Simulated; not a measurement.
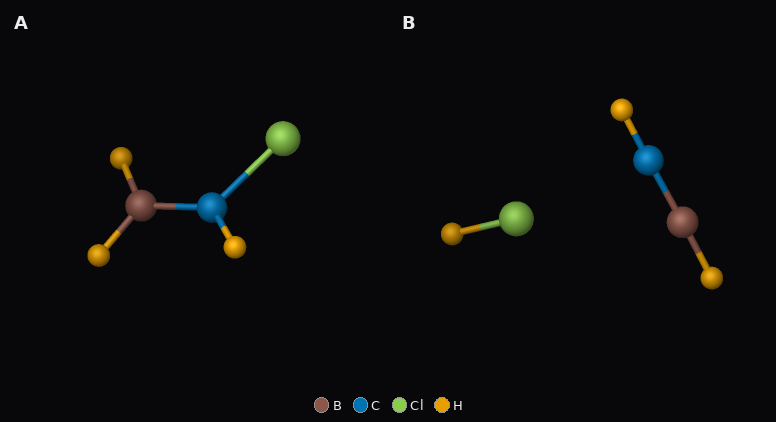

2 stationary structures of one formula. The species has charge −1 and is a spin singlet. Geometries: PBE-D4/def2-SVPD. Electronic energies: PBE-D4/def2-SVPD, without zero-point energy. No frequency run is at hand to confirm each as a minimum.

> Which is lowest in energy, and by how much?

A is lowest (Cs); B lies 45.8 kcal/mol above it (Cs).

Time and hardware: of two timed runs behind this (inputs of 6 atoms), the shorter took 11 s of wall time and the longer 36 s, on 2 threads of Arm Neoverse V1. The hosts were shared, so the times are rough. The program was a development build.
